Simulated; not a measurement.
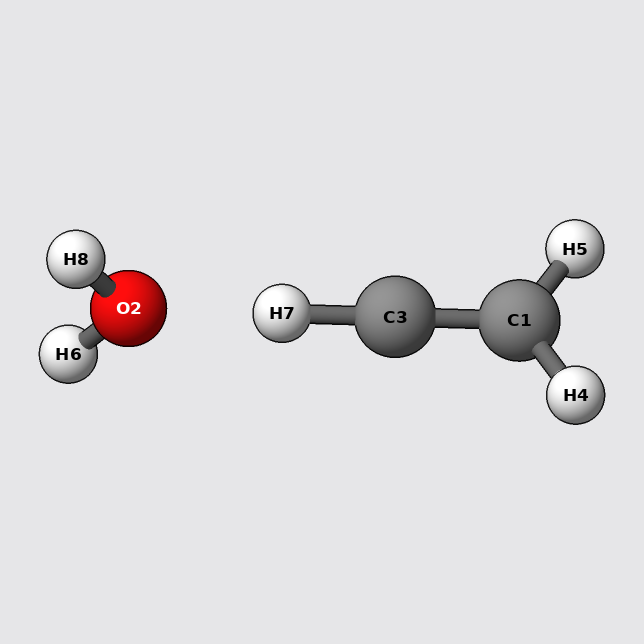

The questions are on Mulliken charges. State: charge +1, singlet. The geometry was computed by an optimisation with PBE0-D4/def2-TZVP. No frequency run is at hand to confirm it as a minimum. Level of theory: RKS PBE0-D4/def2-TZVP.

List the Mulliken charges.

```json
{"atom": "C1", "value (e)": "−0.19"}
{"atom": "O2", "value (e)": "−0.67"}
{"atom": "C3", "value (e)": "0.16"}
{"atom": "H4", "value (e)": "0.28"}
{"atom": "H5", "value (e)": "0.28"}
{"atom": "H6", "value (e)": "0.39"}
{"atom": "H7", "value (e)": "0.35"}
{"atom": "H8", "value (e)": "0.39"}
```

Mulliken values depend strongly on the basis set and can even reverse the polarity of a bond.

Timing: the PBE0-D4/def2-TZVP run behind this (8 atoms in its input) needed 11 s (wall time) on 2 threads of Arm Neoverse V1. The host was shared, and the program was a development build.
